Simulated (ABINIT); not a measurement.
# How the atoms of LiBeH₃ vibrate

LiBeH₃ (space group Pm3̄m, No. 221); a = 3.121 Å. Drawn are two of the zone-centre modes. The arrows give direction and relative size of each atom's displacement. Modes computed with LDA in ABINIT (a plane-wave cutoff of 1034 eV and 8 × 8 × 8 k-points), at the computed lattice constants.

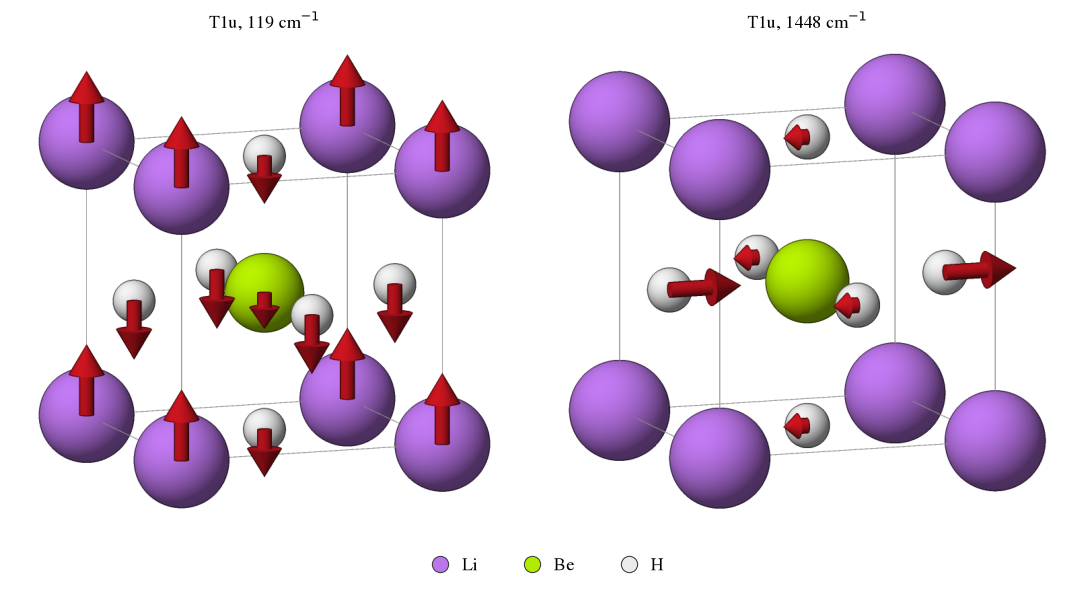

The T1u mode at 119 cm⁻¹ is threefold, so the motion can also point elsewhere; in it Li has 62 % of the kinetic energy. It absorbs infrared light. The T1u mode at 1448 cm⁻¹ is threefold, so the motion can also point elsewhere; in it H has 99 % of the kinetic energy. It absorbs infrared light. For polar vibrations these are the transverse frequencies; the longitudinal partner, which the crystal's own electric field lifts, lies higher.

The structure was drawn up for calculations; no measured crystal of this kind stands behind it.

Measured cost of this study's runs, whether or not they are used above (ABINIT, LDA, LiBeH3, 5 atoms, k-mesh 8×8×8, cutoff 38 Ha), on shared hosts:

| run | hardware | wall time |
| --- | --- | --- |
| single point | 2 MPI ranks of AMD EPYC 9R45 (Zen 5) | 4.4 s |
| zone-centre linear response | 2 MPI ranks of AMD EPYC 9R45 (Zen 5) | 2.6 min |
| zone-centre analysis | 1 thread of AMD EPYC 9R45 (Zen 5) | 0.84 s |

Each time is that of one step. Some steps read the files of earlier runs, which need not all be listed here.
